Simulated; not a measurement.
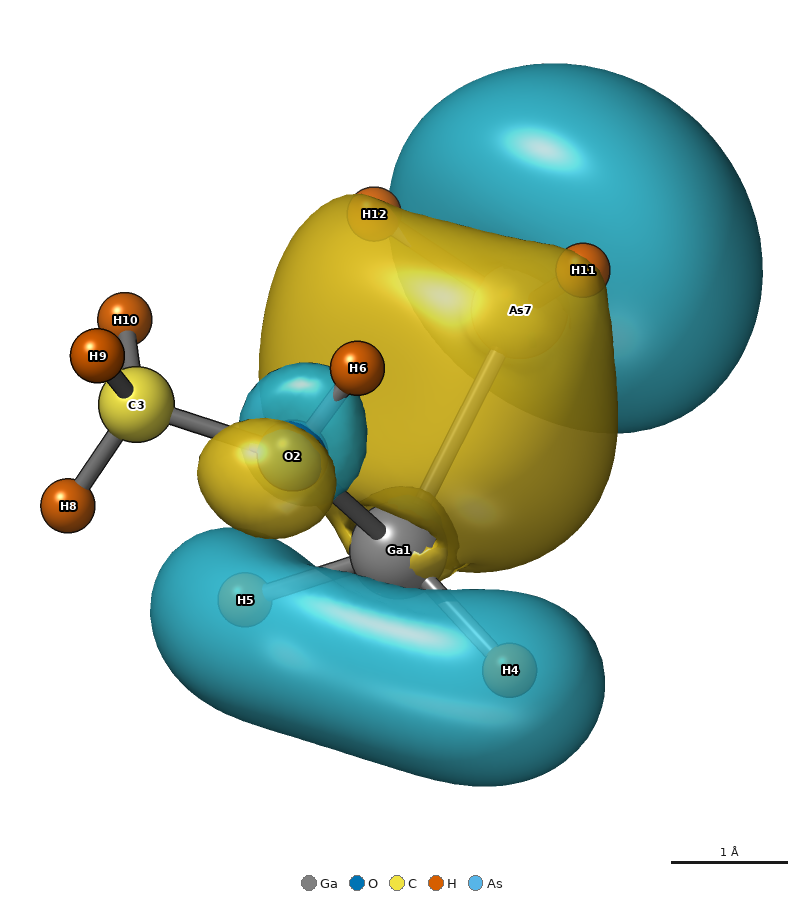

CH$_{8}$AsGaO. The HOMO at ±0.06 Å⁻³ᐟ² (yellow and cyan are the two phases), seen at a tilt.

The product side of a reaction path; geometry: PBE0-D4/def2-TZVP.

The calculation used RKS PBE0-D4/def2-TZVPP.

```xyz
12

Ga   -1.2971   -0.3092    0.8578
O     0.6918    0.4819    0.6158
C     0.8889    1.4130   -0.4515
H    -1.3042   -0.5056    2.4158
H    -2.0619    0.8766    0.1586
H     1.2260   -0.3043    0.4511
As   -0.9823   -2.3452   -0.4803
H     0.2691    2.2782   -0.2291
H     1.9374    1.7126   -0.4918
H     0.5794    0.9839   -1.4075
H     0.3513   -2.6779    0.1875
H    -0.2982   -1.6038   -1.6262
```

What is the character of this orbital?

It lies mainly on As7 (about 65 %) and Ga1 (about 20 %). Its energy is −6.54 eV.

Cost: a run of the PBE0-D4/def2-TZVPP calculation behind this (12 atoms in its input) took 3 s of wall time on 8 threads of Arm Neoverse V2. The host was shared, so the time is rough. The program was a development build.
